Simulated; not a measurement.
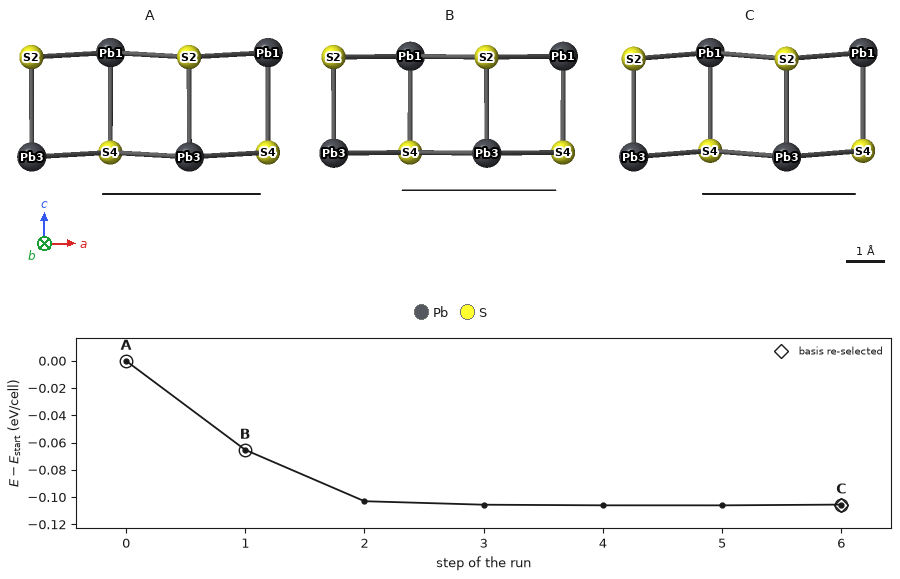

Frames of a relaxation of a slab of composition PbS, marked on the history of the run. The picture is a ball-and-stick view of the cell of the calculation, outlined in the plane, without the vacuum, seen along the b axis.

These are results of an electronic-structure code, DFT, LDA, plane waves, PAW, not measurements. (plane-wave cutoff 420 eV; k-point mesh 6 × 6 × 1; occupations fermi dirac; smearing width 0.02 eV; no spin polarisation; cell and atoms relaxed; force threshold 0.005 eV/Å)

Describe the path.

The largest moves relative to the cell and the layer's centre, 0.046 Å, are those of S2 and S4. S4 goes along the normal (+c). By element the largest moves are S 0.046 Å, Pb 0.005 Å. In the plane the drawn cell goes a 4.248 → 4.121 Å (−3.0 %), b 4.243 → 4.121 Å (−2.9 %). Near-neighbour distances that change, for instance: Pb1–S2 3.011 → 2.919 Å, Pb1–S4 2.691 → 2.645 Å. The energy falls by 0.105 eV per cell of the calculation in 5 accepted moves (6 points after the start). The largest force component goes from 0.39 to 0.0021 eV/Å. At 1 point the geometry stayed and the basis and grid were re-selected for the new cell (energy shift of 0.6 meV per cell of the calculation at most each time). From step 0 to 1: Pb atoms move most (0.10 Å), energy −65.3 meV per cell of the calculation. From step 1 to 6: Pb atoms move most (0.10 Å), energy −40.1 meV per cell of the calculation.

The LDA relaxation behind this (4 atoms in its input) took 29 s of wall time on 4 threads of Arm Neoverse V2, with a peak memory of 0.69 GiB. Command: `dft run input.yaml --threads 4 --pin off --max-ram 5529MiB --backend cpu --events-out ev --progress --plain --runs-dir out`. The host was shared, and the program was a development build.
